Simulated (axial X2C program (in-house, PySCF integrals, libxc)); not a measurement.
# Run report: CsSc, relativistic diatomic calculation

CsSc, single determinant with M_S = 1 and |Λ| = 0. Computed at this level: PBE0, spin-free X2C-1e, Cs dyall-cv3z, Sc dyall-cv3z (cores contracted) (axial X2C program (in-house, PySCF integrals, libxc)).

## Results in brief

```tsv
quantity	value
outcome	converged
bond length rₑ	3.408 Å
ωₑ	105.8 cm⁻¹
energy at the minimum	−8549.84477 hartree
depth below the fragments	0.28 eV
largest ⟨S²⟩ along the curve	2.09
hardware	1 thread of Arm Neoverse V1, 24 GiB of memory available, shared host
wall time	9.8 s
peak memory	0.92 GiB
```

## Notes

Limits: 5 of the 10 points asked for were kept.

## Input
```
{"zs": [55, 21], "q": 0, "bas": ["dyall-cv3z", "dyall-cv3z"], "levels": ["PBE0", "HF", "B97-3"], "cc": true, "r0": 3.8, "thr": -1.0, "nmax": 90, "npts": 10, "nst": 2, "ntry": 6}
```

The line is the task of a batch: nuclear charges, charge, bases, the levels to run, a first guess of the distance and further settings. This report covers PBE0 without spin-orbit coupling. The log is that of the reference distance 3.406 Å, started from orbitals converged before.

The run was one of a batch that the task file lists, launched with:
```bash
python <driver script> task.json out
```

## Log
```
spin-free X2C-1e  PBE0
basis functions 273  fitting functions 1399  grid points 5809
iter        total energy     max residual
   1      -8549.844773976     3.99e-05
   2      -8549.844774083     4.42e-05
   3      -8549.844774140     3.41e-05
   4      -8549.844774169     1.21e-05
   5      -8549.844774173     6.73e-06
converged
one-electron -12050.52430332  Coulomb 3554.49238884  exact exchange -57.44346009  xc functional -175.81733813  nuclear repulsion 179.44793852
```

## The points of the curve

```tsv
R (Å)	E (hartree)	dipole (D; origin at the first atom, positive when the second is positive)	highest filled (eV)	lowest empty (eV)
3.202	−8549.843557	−6.59	−2.99	−1.13
3.304	−8549.844483	−6.76	−2.89	−1.16
3.406	−8549.844774	−6.96	−2.80	−1.18
3.525	−8549.844444	−7.21	−2.70	−1.22
3.644	−8549.843525	−7.48	−2.61	−1.26
```

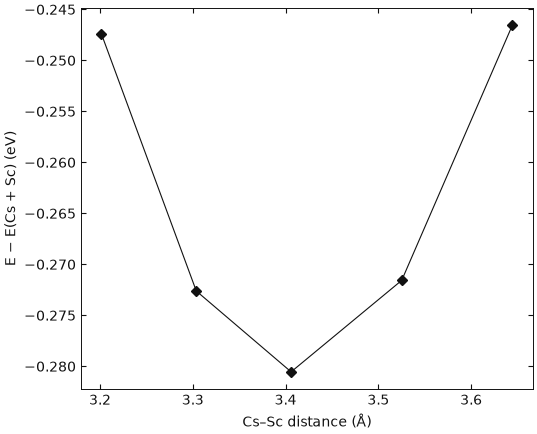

Energy at 5 bond lengths, for one set of occupations held fixed; the line joins the points. A polynomial of degree 3 through 5 points gives rₑ = 3.408 Å, ωₑ = 105.8 cm⁻¹ and Bₑ = 0.04322 cm⁻¹. The minimum lies 0.28 eV below Cs + Sc, each computed as one determinant at the same level.

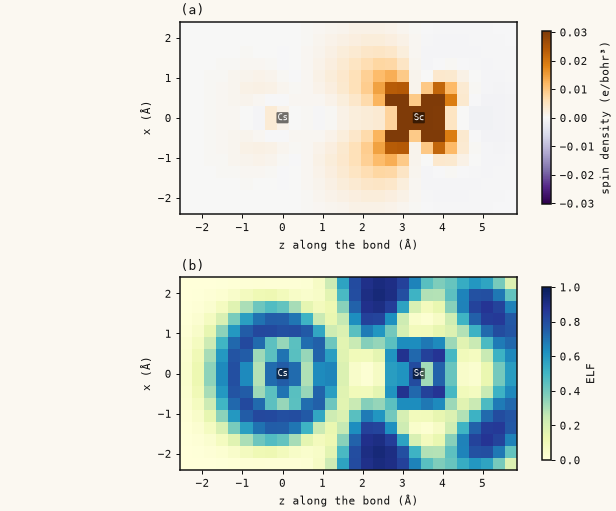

(a) spin density; (b) electron localisation function, in a plane that holds the axis, at 3.41 Å, on points 0.3 Å apart (one half computed, the other mirrored); the structure near the nuclei is finer than these points.

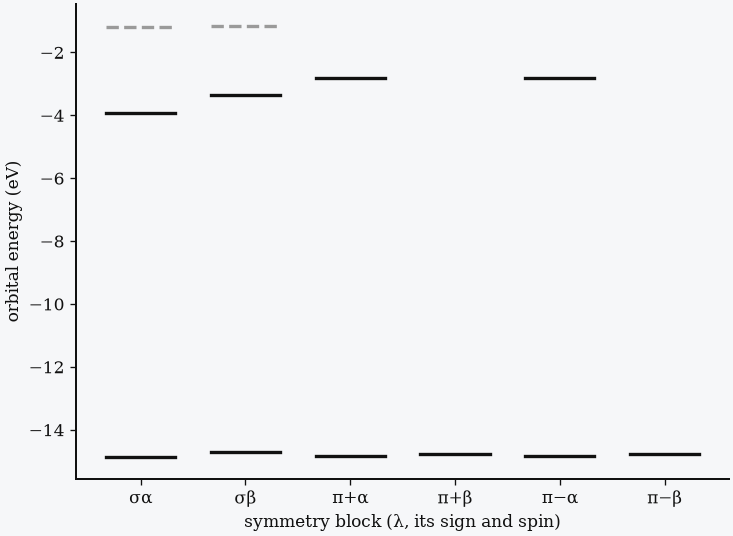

Orbital energies near the frontier at 3.41 Å, filled (solid) and empty (dashed); a label such as π−α means λ = −1 and α spin. The highest filled orbital (π−α; 75 % Sc d, 13 % Cs d) lies at −2.80 eV, the lowest empty one (σα; 42 % Cs s, 28 % Cs p) at −1.18 eV.
